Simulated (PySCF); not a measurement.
# Run report: C2H8GeS, geometry relaxation

- system: C2H8GeS
- method: PBE0-D3(BJ)/def2-SVP geometry optimisation, gas phase (PySCF 2.14.0)

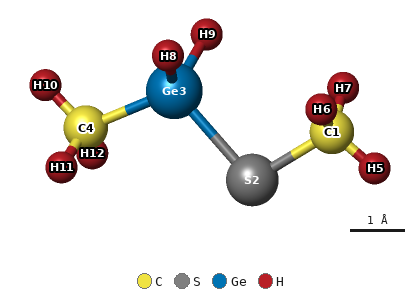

Figure 1. The starting structure (ball-and-stick view, seen at a tilt; atoms are numbered from 1 in the order of the input). Sticks mark near contacts. Bond lengths as drawn: C–Ge 1.92 Å, C–H 1.05 to 1.11 Å, C–S 1.83 Å, Ge–H 1.49 to 1.53 Å and Ge–S 2.23 Å.

## Input file
```
{"job": {"xc": "PBE0", "basis": "def2-SVP", "d3": "d3bj", "grid": 1, "shake": 0.01, "kind": "geom"}, "charge": 0, "multiplicity": 1}
C      2.494270    -0.033130    -0.015140
S      1.016660    -0.923460     0.606140
Ge    -0.615190     0.360600    -0.201700
C     -2.304500    -0.424060     0.257320
H      3.340100    -0.611940     0.223650
H      2.533690     0.968610     0.459720
H      2.412040     0.104480    -1.096900
H     -0.423150     1.774320     0.351980
H     -0.395290     0.507550    -1.671540
H     -3.151670     0.163290    -0.141820
H     -2.466720    -0.479550     1.348530
H     -2.400530    -1.434990    -0.129280
```

The first line tells a small driver script what to run in PySCF; the rest is the geometry in Å.

Run on 1 CPU thread, shared host.

Command:
```bash
OMP_NUM_THREADS=1 python <driver script> task.json out
```

## Log
```
step   0  E = -2555.29949250  max force = 0.040195
step   1  E = -2555.30343572  max force = 0.010818
step   2  E = -2555.30390401  max force = 0.002838
step   3  E = -2555.30395142  max force = 0.000599
step   4  E = -2555.30398030  max force = 0.001673
step   5  E = -2555.30399119  max force = 0.001559
step   6  E = -2555.30399480  max force = 0.000600
step   7  E = -2555.30399684  max force = 0.000125
optimisation converged
```

## Trajectory as extended XYZ (Å, eV, eV/Å), 8 frames, from step=0 to step=7
```
12
Properties=species:S:1:pos:R:3:forces:R:3 step=0 energy=-69533.24089
C     2.4943   -0.0331   -0.0151   -2.0669   1.3937  -0.1197
S     1.0167   -0.9235    0.6061    0.1109  -0.2215   0.0617
Ge   -0.6152    0.3606   -0.2017    0.4996   0.0981   0.6368
C    -2.3045   -0.4241    0.2573   -0.8337   0.1843   0.5028
H     3.3401   -0.6119    0.2236    1.4126  -0.9073   0.4319
H     2.5337    0.9686    0.4597    0.2445  -0.3307  -0.0978
H     2.4120    0.1045   -1.0969    0.1520  -0.0479  -0.2268
H    -0.4232    1.7743    0.3520   -0.0947   0.2432   0.2520
H    -0.3953    0.5075   -1.6715    0.0251  -0.0623  -1.0171
H    -3.1517    0.1633   -0.1418    0.2326   0.0109  -0.0725
H    -2.4667   -0.4795    1.3485    0.2367   0.0574  -0.1105
H    -2.4005   -1.4350   -0.1293    0.0813  -0.4180  -0.2407
12
Properties=species:S:1:pos:R:3:forces:R:3 step=1 energy=-69533.34819
C     2.4191   -0.2214   -0.1960    0.5563  -0.3157   0.1544
S     0.9800   -0.9512    0.6347   -0.0871   0.0914  -0.0586
Ge   -0.5780    0.4608   -0.1047   -0.0689   0.0309  -0.2500
C    -2.3059   -0.2921    0.4100    0.1600   0.0034  -0.1731
H     3.2950   -0.8645    0.0407   -0.3481   0.2048  -0.0912
H     2.6459    0.7887    0.1678   -0.0517   0.0980   0.0493
H     2.2980   -0.1977   -1.2861   -0.0501  -0.0130  -0.0922
H    -0.3756    1.8736    0.5105    0.0035  -0.1412  -0.0481
H    -0.4086    0.5795   -1.6605   -0.0688  -0.0358   0.3748
H    -3.1233    0.3376    0.0362   -0.0515   0.0444  -0.0170
H    -2.3713   -0.3466    1.5015   -0.0176  -0.0044   0.1520
H    -2.4182   -1.3055   -0.0026    0.0241   0.0373  -0.0002
12
Properties=species:S:1:pos:R:3:forces:R:3 step=2 energy=-69533.36093
C     2.4351   -0.2222   -0.1927    0.1460  -0.0140   0.0235
S     0.9763   -0.9533    0.6083   -0.0331   0.0031  -0.0103
Ge   -0.5875    0.4557   -0.1171    0.0054  -0.0094  -0.0389
C    -2.3069   -0.2869    0.4112    0.0285   0.0042   0.0166
H     3.2947   -0.8668    0.0495   -0.0793   0.0243  -0.0090
H     2.6495    0.7881    0.1869   -0.0299  -0.0087  -0.0098
H     2.3246   -0.1898   -1.2866   -0.0118   0.0047   0.0060
H    -0.3726    1.8570    0.4953    0.0182   0.0098   0.0153
H    -0.4416    0.5731   -1.6523   -0.0264  -0.0075   0.0170
H    -3.1269    0.3477    0.0450    0.0045  -0.0008   0.0050
H    -2.3643   -0.3436    1.5078   -0.0155  -0.0053  -0.0150
H    -2.4234   -1.2977   -0.0037   -0.0064  -0.0005  -0.0003
12
Properties=species:S:1:pos:R:3:forces:R:3 step=3 energy=-69533.36222
C     2.4411   -0.2224   -0.1885    0.0036   0.0308  -0.0007
S     0.9713   -0.9619    0.5869   -0.0170  -0.0129  -0.0052
Ge   -0.5901    0.4525   -0.1296    0.0145   0.0042   0.0157
C    -2.3062   -0.2834    0.4147    0.0039   0.0000   0.0206
H     3.2925   -0.8704    0.0588    0.0119  -0.0167   0.0074
H     2.6458    0.7847    0.2039   -0.0062  -0.0066  -0.0054
H     2.3420   -0.1787   -1.2832    0.0009   0.0006   0.0081
H    -0.3599    1.8514    0.4845    0.0120   0.0049   0.0034
H    -0.4642    0.5690   -1.6637   -0.0149   0.0012  -0.0296
H    -3.1265    0.3555    0.0569    0.0008  -0.0005  -0.0006
H    -2.3569   -0.3423    1.5115   -0.0041  -0.0031  -0.0096
H    -2.4318   -1.2929   -0.0007   -0.0053  -0.0018  -0.0041
12
Properties=species:S:1:pos:R:3:forces:R:3 step=4 energy=-69533.36301
C     2.4469   -0.2235   -0.1807   -0.0860   0.0361  -0.0069
S     0.9621   -0.9804    0.5518    0.0058  -0.0157  -0.0071
Ge   -0.5929    0.4469   -0.1498    0.0112   0.0068   0.0297
C    -2.3056   -0.2762    0.4211   -0.0165   0.0005   0.0127
H     3.2914   -0.8758    0.0734    0.0546  -0.0267   0.0123
H     2.6372    0.7772    0.2334    0.0123  -0.0024   0.0025
H     2.3684   -0.1602   -1.2759    0.0096  -0.0051   0.0025
H    -0.3363    1.8414    0.4647    0.0063   0.0025  -0.0071
H    -0.4986    0.5635   -1.6861   -0.0037   0.0051  -0.0271
H    -3.1258    0.3703    0.0770    0.0003  -0.0016  -0.0029
H    -2.3428   -0.3386    1.5180    0.0075  -0.0003  -0.0035
H    -2.4472   -1.2833    0.0046   -0.0013   0.0008  -0.0051
12
Properties=species:S:1:pos:R:3:forces:R:3 step=5 energy=-69533.36330
C     2.4487   -0.2263   -0.1727   -0.0802   0.0150  -0.0019
S     0.9528   -1.0013    0.5181    0.0160  -0.0095  -0.0071
Ge   -0.5944    0.4411   -0.1683    0.0011   0.0034   0.0213
C    -2.3052   -0.2675    0.4269   -0.0193   0.0037   0.0019
H     3.2908   -0.8803    0.0871    0.0404  -0.0129   0.0072
H     2.6260    0.7678    0.2624    0.0142  -0.0001   0.0046
H     2.3916   -0.1444   -1.2678    0.0100  -0.0059  -0.0015
H    -0.3108    1.8314    0.4439    0.0028   0.0004  -0.0091
H    -0.5278    0.5589   -1.7068    0.0040   0.0042  -0.0111
H    -3.1245    0.3870    0.0958   -0.0004  -0.0005  -0.0019
H    -2.3276   -0.3331    1.5238    0.0098   0.0004   0.0013
H    -2.4627   -1.2719    0.0092    0.0016   0.0018  -0.0037
12
Properties=species:S:1:pos:R:3:forces:R:3 step=6 energy=-69533.36340
C     2.4474   -0.2305   -0.1665   -0.0309  -0.0030   0.0029
S     0.9458   -1.0185    0.4953    0.0118  -0.0028  -0.0036
Ge   -0.5944    0.4365   -0.1803   -0.0064  -0.0005   0.0068
C    -2.3058   -0.2589    0.4300   -0.0098   0.0051  -0.0047
H     3.2902   -0.8836    0.0975    0.0102  -0.0002   0.0015
H     2.6160    0.7591    0.2821    0.0062   0.0009   0.0021
H     2.4064   -0.1371   -1.2614    0.0046  -0.0032  -0.0024
H    -0.2901    1.8238    0.4289    0.0012  -0.0001  -0.0046
H    -0.5434    0.5561   -1.7201    0.0061   0.0009   0.0011
H    -3.1233    0.4023    0.1079    0.0003   0.0010   0.0004
H    -2.3169   -0.3271    1.5269    0.0053   0.0001   0.0017
H    -2.4750   -1.2610    0.0112    0.0015   0.0019  -0.0012
12
Properties=species:S:1:pos:R:3:forces:R:3 step=7 energy=-69533.36346
C     2.4454   -0.2347   -0.1635    0.0037  -0.0064   0.0025
S     0.9425   -1.0269    0.4883    0.0031   0.0000   0.0001
Ge   -0.5934    0.4346   -0.1839   -0.0055  -0.0010  -0.0009
C    -2.3070   -0.2528    0.4298   -0.0007   0.0035  -0.0049
H     3.2894   -0.8859    0.1033   -0.0054   0.0029  -0.0004
H     2.6109    0.7541    0.2884   -0.0004   0.0002  -0.0004
H     2.4112   -0.1389   -1.2585    0.0001  -0.0013  -0.0007
H    -0.2798    1.8203    0.4238    0.0004   0.0000  -0.0005
H    -0.5445    0.5551   -1.7239    0.0040  -0.0011   0.0035
H    -3.1224    0.4124    0.1110    0.0004   0.0021   0.0013
H    -2.3139   -0.3226    1.5267    0.0006  -0.0001   0.0007
H    -2.4815   -1.2535    0.0101   -0.0004   0.0012  -0.0002
```

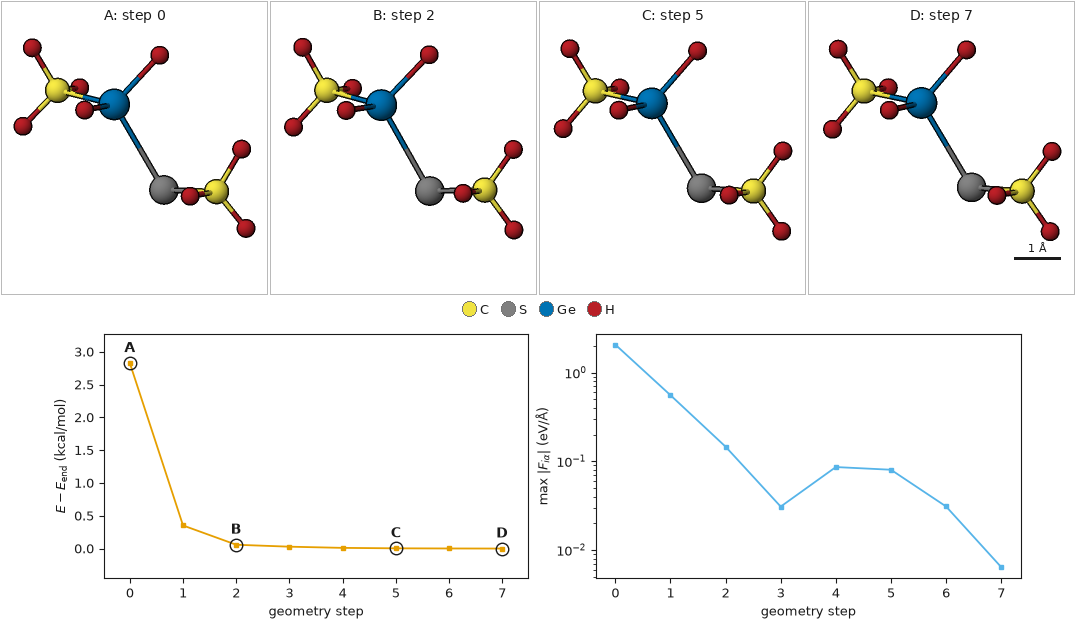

Figure 2. Frames of the relaxation (ball-and-stick view, seen at a tilt) above the curves, on which the letters mark them (steps are counted from 0).

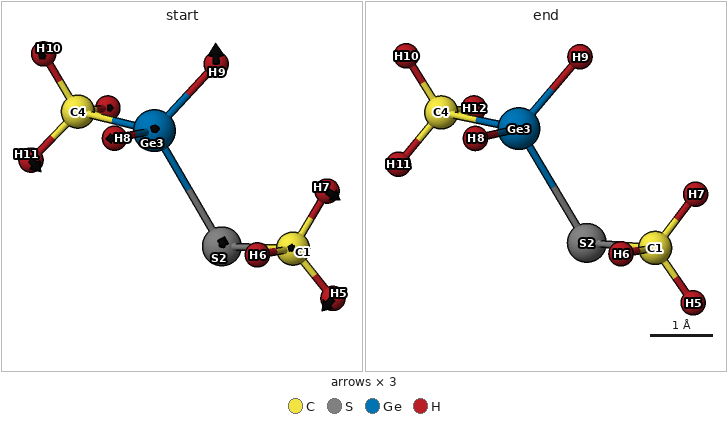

Figure 3. Before (left) and after (right) the relaxation, at one scale (ball-and-stick view, seen at a tilt). The black arrows give the displacements, magnified 3 times. After 7 geometry steps the energy has fallen by 2.83 kcal/mol. The largest force component goes from 2.1 to 0.0064 eV/Å. H9 moves most after the best rigid fit: 0.12 Å. Largest moves by element: H 0.12 Å, S 0.07 Å, Ge 0.04 Å, C 0.04 Å. Distances before and after: Ge3–H9 1.493 → 1.545 Å, C1–H5 1.052 → 1.099 Å, Ge3–C4 1.918 → 1.946 Å, Ge3–H8 1.530 → 1.545 Å. Among the angles that change: H8–Ge3–H9 104.3° → 108.4°, H5–C1–H6 111.8° → 108.5°, H10–C4–H11 105.7° → 108.8°. (Atoms are counted from 1 in the order of the input.)

## Key numbers

```tsv
quantity	value
outcome	converged
total energy	−2555.303997 hartree
dipole moment	1.12 D
point group	Cs
wall time	55 s
peak memory	0.47 GiB
```

Hardware used: one thread of Arm Neoverse V1. The machine was shared with other jobs.
